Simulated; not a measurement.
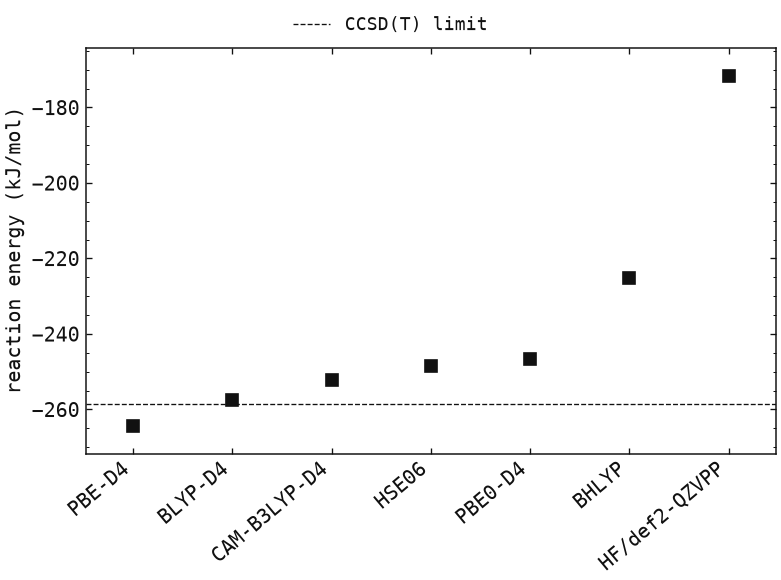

Electronic reaction energy of AsH₃ ([AsH3]) + F ([F]) [doublet] → AsH₂ ([AsH2]) [doublet] + HF (F) (SMILES in brackets) at several levels (functionals in def2-TZVPP unless a basis is named), isolated molecules at PBE0-D4 triple-zeta geometries, minima by their frequencies, no zero-point or thermal terms. The line is frozen-core CCSD(T) at the basis limit (MP2 extrapolated from triple and quadruple zeta, plus CCSD(T) less MP2 in a smaller set). No dispersion term is added to HSE06 and BHLYP. The limit lies 11.9 kJ/mol from CCSD(T)/def2-TZVPP, so the line itself is uncertain by a part of that.

Which level comes closest to the line (CCSD(T) limit), and which misses most?

Closest BLYP-D4 (−257.5 kJ/mol), against −258.5 kJ/mol; farthest HF/def2-QZVPP (−171.6 kJ/mol).

What range do the values span, the line included?

From −264.3 kJ/mol (PBE-D4) to −171.6 kJ/mol (HF/def2-QZVPP).

Known limits of this run: no scalar relativity up to krypton; outer-core shells are correlated without core-valence functions, which makes the correlated values less sure.
